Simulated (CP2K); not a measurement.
# C2F2N (SMILES N#C[C](F)F): UHF/SZV-GTH (core potential, admm exchange BECKE88X, admm type ADMMQ, hirshfeld iterated yes, ngrids 4)

What is the energy change on altering one bond length of C2F2N at UHF/SZV-GTH (core potential, admm exchange BECKE88X, admm type ADMMQ, hirshfeld iterated yes, ngrids 4)? 

Program for the calculation: CP2K 2026.2.

3 further runs of the same task are left out: 2 that didn't finish, 1 set aside as unsound or not needed.

## Step 1: The structure to begin with

C2F2N: 5 atoms, total charge 0, spin state doublet. As SMILES, `N#C[C](F)F`. The coordinates come from a GFN2-xTB relaxation.

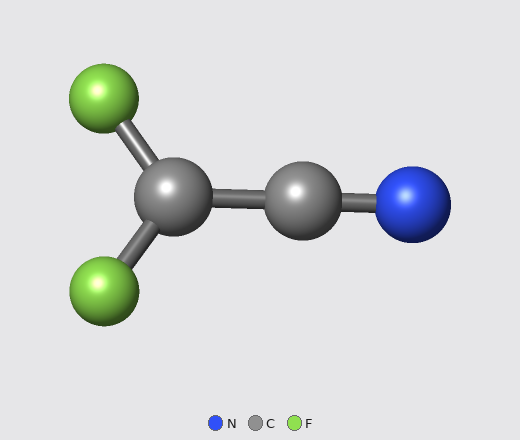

Viewed from a chosen angle; nitrogen blue, carbon grey, fluorine green.

## Step 2: Energy and one-electron properties at UHF/SZV-GTH (core potential, admm exchange BECKE88X, admm type ADMMQ, hirshfeld iterated yes, ngrids 4)

Input file molecule.xyz:

```xyz
5

N      0.896410    -0.882410     1.606550
C      0.387400    -0.383440     0.692790
C     -0.211830     0.208470    -0.382750
F     -1.108750    -0.386750    -1.144440
F      0.036780     1.444120    -0.772140
```

Input file job.inp:

```
&GLOBAL
 PROJECT job
 RUN_TYPE ENERGY_FORCE
 PRINT_LEVEL MEDIUM
&END GLOBAL

&FORCE_EVAL
 METHOD QS
 &DFT
  BASIS_SET_FILE_NAME GTH_BASIS_SETS
  BASIS_SET_FILE_NAME BASIS_ADMM_UZH
  POTENTIAL_FILE_NAME GTH_POTENTIALS
  CHARGE 0
  MULTIPLICITY 2
  LSD T
  ! Quickstep
  &QS
   METHOD GPW
   EPS_DEFAULT 1.0E-10
  &END QS
  ! plane-wave cutoff in Ry
  &MGRID
   CUTOFF 400
   REL_CUTOFF 60
   NGRIDS 4
  &END MGRID
  ! cluster boundary conditions
  &POISSON
   PERIODIC NONE
   POISSON_SOLVER MULTIPOLE
  &END POISSON
  &SCF
   SCF_GUESS ATOMIC
   EPS_SCF 5.0E-07
   MAX_SCF 30
   &OT ON
    MINIMIZER CG
    PRECONDITIONER FULL_ALL
   &END OT
   &OUTER_SCF
    EPS_SCF 5.0E-07
    MAX_SCF 5
   &END OUTER_SCF
  &END SCF
  ! exchange and correlation
  &XC
   &XC_FUNCTIONAL NONE
   &END XC_FUNCTIONAL
   ! exact exchange
   &HF
    FRACTION 1
    &SCREENING
     EPS_SCHWARZ 1.0E-09
     SCREEN_ON_INITIAL_P F
    &END SCREENING
    &INTERACTION_POTENTIAL
     POTENTIAL_TYPE COULOMB
    &END INTERACTION_POTENTIAL
    &MEMORY
     MAX_MEMORY 1050
    &END MEMORY
   &END HF
  &END XC
  &AUXILIARY_DENSITY_MATRIX_METHOD
   ADMM_TYPE ADMMQ
   EXCH_CORRECTION_FUNC BECKE88X
  &END AUXILIARY_DENSITY_MATRIX_METHOD
  &LOCALIZE
   METHOD JACOBI
   OPERATOR BERRY
   EPS_LOCALIZATION 1.0E-5
   &PRINT
    &WANNIER_CENTERS
     IONS+CENTERS T
     FILENAME =centres.xyz
    &END WANNIER_CENTERS
    &WANNIER_SPREADS
     FILENAME =spreads.txt
    &END WANNIER_SPREADS
   &END PRINT
  &END LOCALIZE
  &PRINT
   &MOMENTS
    PERIODIC F
    REFERENCE COM
    MAX_MOMENT 2
   &END MOMENTS
   &MO_CUBES
    NLUMO 3
    NHOMO -1
    WRITE_CUBE F
   &END MO_CUBES
   &LOWDIN ON
   &END LOWDIN
   &HIRSHFELD ON
    SELF_CONSISTENT T
    SHAPE_FUNCTION DENSITY
   &END HIRSHFELD
   &VORONOI ON
    FILENAME =voronoi.txt
   &END VORONOI
   &E_DENSITY_CUBE
    STRIDE 2 2 2
   &END E_DENSITY_CUBE
   &ELF_CUBE
    STRIDE 2 2 2
   &END ELF_CUBE
   &V_HARTREE_CUBE
    STRIDE 2 2 2
   &END V_HARTREE_CUBE
   &EEQ_CHARGES ON
   &END EEQ_CHARGES
  &END PRINT
 &END DFT
 ! structure
 &SUBSYS
  &CELL
   ABC [angstrom] 9 9.3 9.8
   PERIODIC NONE
  &END CELL
  &TOPOLOGY
   COORD_FILE_NAME molecule.xyz
   COORD_FILE_FORMAT XYZ
   &CENTER_COORDINATES
   &END CENTER_COORDINATES
  &END TOPOLOGY
  &KIND N
   BASIS_SET ORB SZV-GTH-q5
   BASIS_SET AUX_FIT admm-dzp-q5
   POTENTIAL GTH-PADE-q5
  &END KIND
  &KIND C
   BASIS_SET ORB SZV-GTH-q4
   BASIS_SET AUX_FIT admm-dzp-q4
   POTENTIAL GTH-PADE-q4
  &END KIND
  &KIND F
   BASIS_SET ORB SZV-GTH-q7
   BASIS_SET AUX_FIT admm-dzp-q7
   POTENTIAL GTH-PADE-q7
  &END KIND
 &END SUBSYS
 &PRINT
  &FORCES ON
  &END FORCES
 &END PRINT
&END FORCE_EVAL
```

Launch:

```
$ OMP_NUM_THREADS=1 cp2k.psmp -i job.inp > job.out 2>&1
```

The program printed:

```text
CP2K| version string:                                       CP2K version 2026.2
[...]
 GLOBAL| Method name                                                        CP2K
[...]
 GLOBAL| Run type                                                   ENERGY_FORCE
[...]
 DFT| Spin unrestricted (spin-polarized) Kohn-Sham calculation               UKS
 DFT| Multiplicity                                                             2
[...]
 DFT| Charge                                                                   0
[...]
 QS| Method:                                                                 GPW
[...]
 QS| Density cutoff [a.u.]:                                                200.0
[...]
 QS| Relative density cutoff [a.u.]:                                        30.0
[...]
                             - Atoms:                                          5
[...]
                             - Spherical basis functions:                     20
[...]
 Number of electrons:                                                         14
[...]
     1 OT CG       0.15E+00    3.3     0.12953441       -66.6277978079 -6.66E+01
[...]
    20 OT CG       0.73E+00    2.8     0.00000041       -68.2874228276 -2.03E-10
  *** SCF run converged in    20 steps ***
[...]
  Overlap energy of the core charge distribution:               0.00001333313382
  Self energy of the core charge distribution:               -176.77432860754908
  Core Hamiltonian energy:                                     50.01891798805214
  Hartree energy:                                              72.28757616320495
  Exchange-correlation energy:                                 -0.29623208777283
  Hartree-Fock Exchange energy:                               -13.52336961666644
  Total energy:                                               -68.28742282759745
[...]
  Dipole moment [Debye]
    X= -0.6014555E+00 Y=  0.5874127E+00 Z= -0.1082348E+01  Total=      1.3705038
  Quadrupole moment [Debye*Angstrom]
[...]
 HOMO - LUMO gap [eV] :   15.397014
[...]
 ENERGY| Total FORCE_EVAL ( QS ) energy [hartree]            -68.287422827621285
 FORCES| Atomic forces [hartree/bohr]
 FORCES|   Atom     x               y               z               |f|
 FORCES|      1  1.40395503E-01 -1.37749917E-01  2.51940381E-01   3.19624612E-01
 FORCES|      2 -7.05401129E-02  6.87145948E-02 -1.26586832E-01   1.60380264E-01
 FORCES|      3  2.14254734E-03 -1.15610602E-03  1.78782590E-03   3.02049859E-03
 FORCES|      4 -1.08566175E-01 -8.52313176E-02 -9.11345050E-02   1.65397974E-01
 FORCES|      5  3.78716701E-02  1.51668575E-01 -3.19087194E-02   1.59548696E-01
 FORCES| Sum     1.30343222E-03 -3.75417103E-03  4.09815098E-03
 FORCES| Total atomic force                                       5.70855298E-03
[...]
```

It also wrote spreads.txt:

```text
14
1_0
     1      1.22936458      1.19658908
     2      1.22969466      1.19828912
     3      3.02515625      2.84002705
     4      3.14053248      2.94021672
     5      1.90978248      1.83421200
     6      1.26439539      1.22991848
     7      1.91747627      1.83696903
     8      1.33033016      1.29379053
     9      1.24541464      1.21168699
    10      1.32328463      1.28694939
    11      1.98047441      1.90026383
    12      2.96075544      2.77850974
    13      2.96714751      2.78923259
    14      3.19150110      2.98431912
 Total    28.7153100010   27.3209736854
    13
1_0
     1      1.81851586      1.74730758
     2      1.27892176      1.24416503
     3      3.70659827      3.42947103
     4      2.52710242      2.39713194
     5      1.82375862      1.74954559
     6      1.75260617      1.68903264
     7      1.28334020      1.24759521
     8      1.34408642      1.30634537
     9      1.35518799      1.31700144
    10      1.74405283      1.68070011
    11      1.88114998      1.80852612
    12      3.27669129      3.05836873
    13      3.44978344      3.20411835
 Total    27.2417952224   25.8793091480
```

Wall time 3.5 min (1 thread of Arm Neoverse V1, shared host); peak memory 1.1 GiB.

Atomic charges (e):

| atom | Mulliken | Löwdin | Hirshfeld |
| --- | --- | --- | --- |
| N1 | -0.182 | -0.073 | -0.132 |
| C2 | +0.118 | -0.013 | -0.038 |
| C3 | +0.589 | +0.410 | +0.523 |
| F4 | -0.263 | -0.162 | -0.176 |
| F5 | -0.263 | -0.162 | -0.176 |

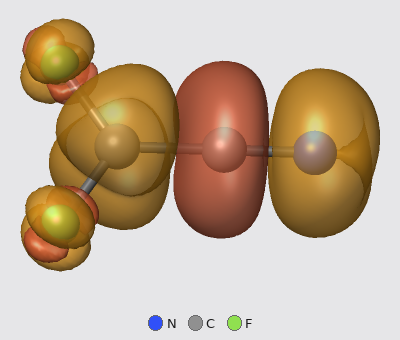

Spin density, surfaces at ±0.03 e/Å³.

## Step 3: The distorted shape at the same level

Input file molecule.xyz:

```xyz
5

N      0.846693    -1.129514     1.684420
C      0.337683    -0.630544     0.770660
C     -0.261547    -0.038634    -0.304880
F     -1.158467    -0.633854    -1.066570
F      0.036780     1.444120    -0.772140
```

Input file job.inp:

```
&GLOBAL
   PROJECT_NAME job
   RUN_TYPE ENERGY_FORCE
   PRINT_LEVEL MEDIUM
&END

&FORCE_EVAL
   METHOD Quickstep
   &DFT
      BASIS_SET_FILE_NAME GTH_BASIS_SETS
      BASIS_SET_FILE_NAME BASIS_ADMM_UZH
      POTENTIAL_FILE_NAME GTH_POTENTIALS
      MULTIPLICITY 2
      UKS T
      &QS
         METHOD GPW
         EPS_DEFAULT 1.0E-10
      &END
      &MGRID
         CUTOFF 400
         REL_CUTOFF 60
         NGRIDS 4
      &END
      &POISSON
         PERIODIC NONE
         POISSON_SOLVER MULTIPOLE
      &END
      &SCF
         SCF_GUESS ATOMIC
         EPS_SCF 5.0E-07
         MAX_SCF 30
         &OT
            MINIMIZER CG
            PRECONDITIONER FULL_ALL
         &END
         &OUTER_SCF
            EPS_SCF 5.0E-07
            MAX_SCF 5
         &END
      &END
      &XC
         &XC_FUNCTIONAL NONE
         &END
         &HF
            FRACTION 1
            &SCREENING
               EPS_SCHWARZ 1.0E-09
            &END
            &MEMORY
               MAX_MEMORY 1050
            &END
         &END
      &END
      &AUXILIARY_DENSITY_MATRIX_METHOD
         ADMM_TYPE ADMMQ
         EXCH_CORRECTION_FUNC BECKE88X
      &END
      &LOCALIZE
         METHOD JACOBI
         OPERATOR BERRY
         EPS_LOCALIZATION 1.0E-5
         &PRINT
            &WANNIER_CENTERS
               IONS+CENTERS T
               FILENAME =centres.xyz
            &END
            &WANNIER_SPREADS
               FILENAME =spreads.txt
            &END
         &END
      &END
      &PRINT
         &MOMENTS
            PERIODIC F
            REFERENCE COM
            MAX_MOMENT 2
         &END
         &MO_CUBES
            NLUMO 3
            NHOMO -1
            WRITE_CUBE F
         &END
         &LOWDIN ON
         &END
         &HIRSHFELD ON
            SELF_CONSISTENT T
            SHAPE_FUNCTION DENSITY
         &END
         &VORONOI ON
            FILENAME =voronoi.txt
         &END
         &E_DENSITY_CUBE
            STRIDE 2 2 2
         &END
         &ELF_CUBE
            STRIDE 2 2 2
         &END
         &V_HARTREE_CUBE
            STRIDE 2 2 2
         &END
         &EEQ_CHARGES ON
         &END
      &END
   &END
   &SUBSYS
      &CELL
         ABC 9 9.6 9.8
         PERIODIC NONE
      &END
      &TOPOLOGY
         COORD_FILE_NAME molecule.xyz
         COORD_FILE_FORMAT XYZ
         &CENTER_COORDINATES
         &END
      &END
      &KIND N
         BASIS_SET ORB SZV-GTH-q5
         BASIS_SET AUX_FIT admm-dzp-q5
         POTENTIAL GTH-PADE-q5
      &END
      &KIND C
         BASIS_SET ORB SZV-GTH-q4
         BASIS_SET AUX_FIT admm-dzp-q4
         POTENTIAL GTH-PADE-q4
      &END
      &KIND F
         BASIS_SET ORB SZV-GTH-q7
         BASIS_SET AUX_FIT admm-dzp-q7
         POTENTIAL GTH-PADE-q7
      &END
   &END
   &PRINT
      &FORCES ON
      &END
   &END
&END
```

Launch:

```
$ OMP_NUM_THREADS=1 cp2k.psmp -i job.inp > job.out 2>&1
```

The program printed:

```text
CP2K| version string:                                       CP2K version 2026.2
[...]
 GLOBAL| Method name                                                        CP2K
[...]
 GLOBAL| Run type                                                   ENERGY_FORCE
[...]
 DFT| Spin unrestricted (spin-polarized) Kohn-Sham calculation               UKS
 DFT| Multiplicity                                                             2
[...]
 DFT| Charge                                                                   0
[...]
 QS| Method:                                                                 GPW
[...]
 QS| Density cutoff [a.u.]:                                                200.0
[...]
 QS| Relative density cutoff [a.u.]:                                        30.0
[...]
                             - Atoms:                                          5
[...]
                             - Spherical basis functions:                     20
[...]
 Number of electrons:                                                         14
[...]
     1 OT CG       0.15E+00    3.3     0.13506712       -66.5723002717 -6.66E+01
[...]
    16 OT CG       0.80E+00    2.7     0.00000037       -68.3007332291 -1.24E-10
  *** SCF run converged in    16 steps ***
[...]
  Overlap energy of the core charge distribution:               0.00001331748771
  Self energy of the core charge distribution:               -176.77432860754908
  Core Hamiltonian energy:                                     49.59706542355231
  Hartree energy:                                              72.59055930022771
  Exchange-correlation energy:                                 -0.29677783097175
  Hartree-Fock Exchange energy:                               -13.41726483180373
  Total energy:                                               -68.30073322905682
[...]
  Dipole moment [Debye]
    X= -0.6368420E+00 Y=  0.2236930E+00 Z= -0.9202756E+00  Total=      1.1412771
  Quadrupole moment [Debye*Angstrom]
[...]
 HOMO - LUMO gap [eV] :   15.364148
[...]
 ENERGY| Total FORCE_EVAL ( QS ) energy [hartree]            -68.300733229096551
 FORCES| Atomic forces [hartree/bohr]
 FORCES|   Atom     x               y               z               |f|
 FORCES|      1  1.43060231E-01 -1.40049854E-01  2.56567651E-01   3.25433789E-01
 FORCES|      2 -6.99690251E-02  7.51577632E-02 -1.29480670E-01   1.65256158E-01
 FORCES|      3  3.63165883E-02  1.84760506E-01 -6.09519834E-02   1.97915344E-01
 FORCES|      4 -1.02962712E-01 -7.19686033E-02 -8.99249562E-02   1.54490445E-01
 FORCES|      5 -3.57828751E-03 -5.07333551E-02  2.90847703E-02   5.85884060E-02
 FORCES| Sum     2.86679493E-03 -2.83354286E-03  5.29481178E-03
 FORCES| Total atomic force                                       6.65451051E-03
[...]
```

It also wrote spreads.txt:

```text
14
1_0
     1      1.27545079      1.24160704
     2      1.27876959      1.24557959
     3      1.98176879      1.90307729
     4      3.18243618      2.98011212
     5      1.34341191      1.30684171
     6      1.22930044      1.19721320
     7      1.94800899      1.87078953
     8      2.99296746      2.81143187
     9      1.20734416      1.17783847
    10      1.22265755      1.19073503
    11      2.92497121      2.75234766
    12      2.66643028      2.51010628
    13      3.03169434      2.84812188
    14      3.21015973      3.00422865
 Total    29.4953714249   28.0400303197
    13
1_0
     1      1.35501769      1.31604277
     2      1.25954336      1.22640091
     3      3.40840529      3.17301594
     4      2.55501765      2.42488799
     5      1.77723672      1.71342732
     6      1.35781446      1.31998129
     7      1.82759307      1.75504293
     8      2.09572131      1.99959117
     9      1.33490307      1.29825392
    10      1.40415766      1.36332086
    11      1.88194783      1.81072833
    12      3.76490523      3.48168079
    13      3.35926300      3.13556647
 Total    27.3815263241   26.0179406940
```

Wall time 3.2 min (1 thread of Arm Neoverse V1, shared host); peak memory 1.1 GiB.

Atomic charges (e):

| atom | Mulliken | Löwdin | Hirshfeld |
| --- | --- | --- | --- |
| N1 | -0.174 | -0.065 | -0.125 |
| C2 | +0.119 | -0.003 | -0.014 |
| C3 | +0.530 | +0.388 | +0.469 |
| F4 | -0.252 | -0.144 | -0.151 |
| F5 | -0.222 | -0.177 | -0.178 |

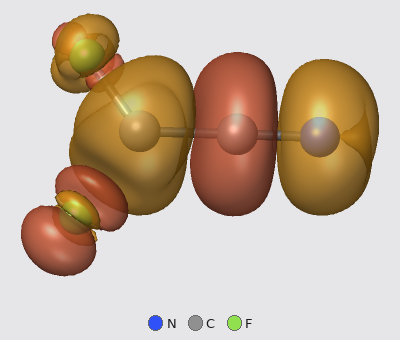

Spin density, surfaces at ±0.03 e/Å³.

## Step 4: Summary of results

Level: UHF/SZV-GTH (core potential, admm exchange BECKE88X, admm type ADMMQ, hirshfeld iterated yes, ngrids 4).

| quantity | value |
| --- | --- |
| first shape: total energy | -68.28742 Eh |
| first shape: dipole moment | 1.37 D |
| first shape: HOMO energy (highest over α and β) | -13.61 eV |
| first shape: LUMO energy (lowest over α and β) | -1.99 eV |
| first shape: ⟨S²⟩ | 0.918 |
| first shape: largest force on an atom | 16.436 eV/Å |
| distorted shape: total energy | -68.30073 Eh |
| distorted shape: dipole moment | 1.14 D |
| distorted shape: HOMO energy (highest over α and β) | -14.24 eV |
| distorted shape: LUMO energy (lowest over α and β) | -2.17 eV |
| distorted shape: ⟨S²⟩ | 0.978 |
| distorted shape: largest force on an atom | 16.734 eV/Å |
| energy change with the C3–F5 bond stretched from 1.319 to 1.583 Å | -0.362 eV |

In words: With the C3–F5 bond stretched from 1.319 to 1.583 Å the energy falls by 0.36 eV (34.9 kJ/mol). The first shape isn't relaxed at this level, so the change isn't measured from a minimum. The minimal basis adds a large error of its own. The largest force (first shape) is 16.44 eV/Å: too large for a shape near rest, so the state or the gradient is in doubt. ⟨S²⟩ (first shape) is 0.92 where a pure doublet has 0.75: the reference is spin-contaminated. ⟨S²⟩ (distorted shape) is 0.98 where a pure doublet has 0.75: the reference is spin-contaminated.
